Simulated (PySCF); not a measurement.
# SOF2 (thionyl fluoride): B3LYP/aug-cc-pVDZ

What is the vertical singlet–triplet gap of SOF2 (thionyl fluoride) at B3LYP/aug-cc-pVDZ? The job is set up through a Python script.

The results are computed with PySCF 2.14.0.

1 further run of the same task is left out (set aside as unsound or not needed). Runs told in other sessions of the task aren't counted.

### 1 The system as given

SOF2 has 4 atoms, charge 0, and is taken as a singlet. SMILES: `O=S(F)F`. The shape is that of a PBE0-D4/def2-TZVP optimisation.

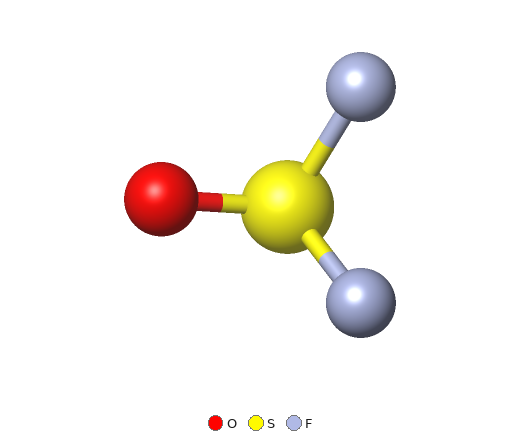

The structure, seen from a chosen angle (oxygen red, sulfur yellow, fluorine light blue).

### 2 A single-point energy at B3LYP/aug-cc-pVDZ

job.py reads:

```python
# O=S(F)F
from pyscf import gto, dft

molecule = gto.M(
    atom=[
    ('O', (0.932400, 0.066600, -1.017800)),
    ('S', (-0.151300, -0.426200, -0.245700)),
    ('F', (-1.124400, 0.804200, 0.000400)),
    ('F', (0.343300, -0.444600, 1.263100)),
],
    charge=0,
    basis='aug-cc-pvdz',
    verbose=3,
    spin=0,
    max_memory=1860,
)

myscf = dft.RKS(molecule, xc='b3lyp')
myscf.grids.level = 5
myscf.conv_tol = 1e-10
myscf.kernel()
if not myscf.converged:
    myscf = myscf.newton().run(myscf.mo_coeff, myscf.mo_occ)

e_tot = myscf.e_tot
print('E(%s) = %.9f' % ('B3LYP', e_tot))
```

Started as:

```sh
$ OMP_NUM_THREADS=1 python job.py
```

Log:

```text
converged SCF energy = -673.107493111228
E(B3LYP) = -673.107493111
```

It took 15 s on 1 thread of Arm Neoverse V1, shared host; peak memory 0.48 GiB.

### 3 The triplet

geometry.xyz reads:

```xyz
4
F2OS
O      0.932400     0.066600    -1.017800
S     -0.151300    -0.426200    -0.245700
F     -1.124400     0.804200     0.000400
F      0.343300    -0.444600     1.263100
```

job.py reads:

```python
from pyscf import gto, dft

mol = gto.M(
    atom='geometry.xyz',
    verbose=3,
    spin=2,
    max_memory=1860,
    basis='aug-cc-pvdz',
)

mf = dft.UKS(mol)
mf.xc = 'b3lyp'
mf.conv_tol = 1e-10
mf.grids.level = 5
mf.kernel()
if not mf.converged:
    mf = mf.newton().run(mf.mo_coeff, mf.mo_occ)

etot = mf.e_tot
print('E(%s) = %.9f' % ('B3LYP', etot))
```

Started as:

```sh
$ OMP_NUM_THREADS=1 python job.py
```

Log:

```text
WARN: HOMO -0.0650464712701471 >= LUMO -0.343395742040176

WARN: HOMO -0.164832367461556 >= LUMO -0.251482948737168

WARN: HOMO -0.158499995243766 >= LUMO -0.29242579572955

WARN: HOMO -0.149884419399684 >= LUMO -0.272975457698894

WARN: HOMO -0.147082524343544 >= LUMO -0.262968330724868

WARN: HOMO -0.149174421225578 >= LUMO -0.264422770685647

WARN: HOMO -0.147725338118518 >= LUMO -0.262567503145788

WARN: HOMO -0.148021213797866 >= LUMO -0.262955269108025

WARN: HOMO -0.147769536061062 >= LUMO -0.262840456145411

WARN: HOMO -0.147738816605527 >= LUMO -0.26287650683483

WARN: HOMO -0.147731977853443 >= LUMO -0.262880101109926

WARN: HOMO -0.147736160703902 >= LUMO -0.262882147153382

WARN: HOMO -0.147736143593188 >= LUMO -0.26288105167733

WARN: HOMO -0.147735848393609 >= LUMO -0.262880020176804

WARN: HOMO -0.14773607291091 >= LUMO -0.262879948162221

converged SCF energy = -672.904846004145  <S^2> = 2.0086225  2S+1 = 3.0057428
E(B3LYP) = -672.904846004
```

Wall time 32 s (1 thread of Arm Neoverse V1, shared host); peak memory 0.49 GiB.

### 4 Summary of results

Level: B3LYP/aug-cc-pVDZ.

| quantity | value |
| --- | --- |
| singlet: total energy | -673.10749 Eh |
| singlet: dipole moment | 1.73 D |
| singlet: HOMO energy | -9.51 eV |
| singlet: LUMO energy | -1.63 eV |
| singlet: HOMO–LUMO gap | 7.87 eV |
| triplet: total energy | -672.90485 Eh |
| triplet: dipole moment | 0.95 D |
| triplet: HOMO energy (highest over α and β) | -4.02 eV |
| triplet: ⟨S²⟩ | 2.009 |
| vertical energy of the triplet above the singlet | 5.514 eV |

**Reading.** At this shape the triplet lies 5.51 eV (532 kJ/mol) above the singlet. Mulliken charges (singlet) run from -0.56 on O1 to +1.43 on S2; in a basis this large or diffuse they mean little. Mulliken charges (triplet) run from -0.43 on O1 to +1.23 on S2; in a basis this large or diffuse they mean little.
